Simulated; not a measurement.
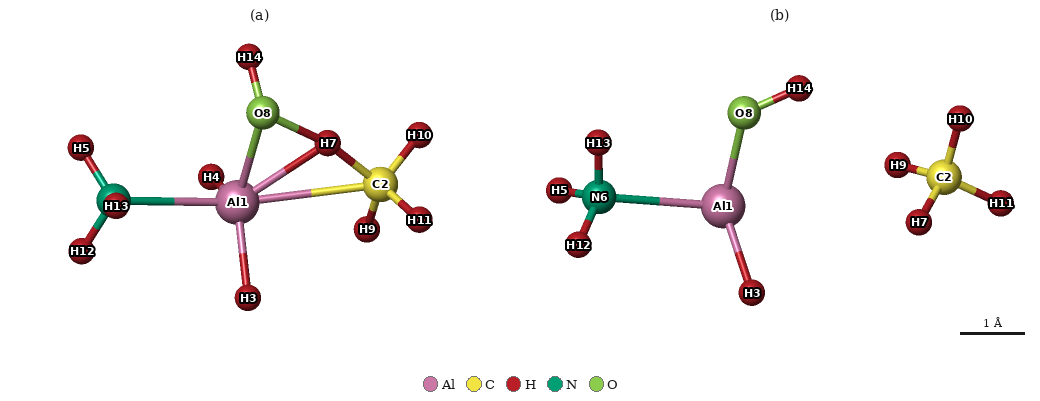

The structure of CH10AlNO (started from a transition state, displaced along its imaginary mode) before (left) and after (right) a relaxation, at one scale.

The picture is a ball-and-stick view, seen at a tilt.

Level of theory: RKS PBE0-D4/def2-TZVP. Settings: force threshold 0.005 eV/Å; at most 200 steps.

### Describe what moved and what it gained.

The energy falls by 155.7 kJ/mol in 58 accepted moves (64 points after the start). The largest force component goes from 1.9 to 0.00086 eV/Å. The line search rejected the trial steps at points 6, 9, 18, 30, 33, 36 of the run, counted from 0. The largest move after the best rigid fit is that of H7, 1.69 Å. Largest moves by element: H 1.69 Å, C 0.71 Å, O 0.62 Å, Al 0.58 Å, N 0.55 Å. Among the contacts that change: H7–O8 1.306 → 3.330 Å, Al1–H7 1.775 → 3.125 Å, Al1–C2 2.297 → 3.571 Å, Al1–H9 2.334 → 3.118 Å. Bonds break, among them: Al1–C2 (2.30 → 3.57 Å), Al1–H7 (1.77 → 3.12 Å). Among the angles between lasting bonds that change: H7–C2–H9 126.3° → 109.9°, H3–Al1–N6 89.8° → 102.9°, H4–Al1–N6 94.9° → 103.0°. Among other motions, groups turn about Al1–O8 by about 100°, Al1–N6 by about 50°. The run took 96 s on 8 threads of Arm Neoverse V1, on a shared host.
